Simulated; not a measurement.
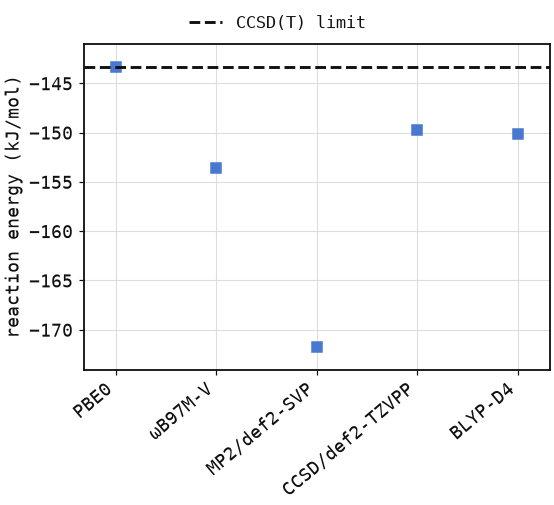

Electronic reaction energy of B₂H₄SO (OBBS) + HF (F) → BH₂SF (FBS) + BH₃O (BO) (SMILES in brackets) at several levels (functionals in def2-TZVPP unless a basis is named), isolated molecules at PBE0-D4 triple-zeta geometries, minima by their frequencies, no zero-point or thermal terms. The line is frozen-core CCSD(T) at the basis limit (MP2 extrapolated from triple and quadruple zeta, plus CCSD(T) less MP2 in a smaller set). No dispersion term is added to PBE0. The distance of MP2/def2-SVP and CCSD/def2-TZVPP to the limit includes basis error. The limit lies 4.4 kJ/mol from CCSD(T)/def2-TZVPP, so the line itself is uncertain by a part of that.

Question: Which level comes closest to the line (CCSD(T) limit), and which misses most?

Answer: Closest PBE0 (−143.3 kJ/mol), against −143.3 kJ/mol; farthest MP2/def2-SVP (−171.8 kJ/mol).

Question: Give the values.

Answer:
| level | kJ/mol | less CCSD(T) limit |
| --- | --- | --- |
| PBE0 | −143.3 | 0.0 |
| ωB97M-V | −153.6 | −10.3 |
| MP2/def2-SVP | −171.8 | −28.5 |
| CCSD/def2-TZVPP | −149.8 | −6.5 |
| BLYP-D4 | −150.2 | −6.8 |
| CCSD(T) limit | −143.3 | 0.0 |

Note: one conformer of each flexible molecule.
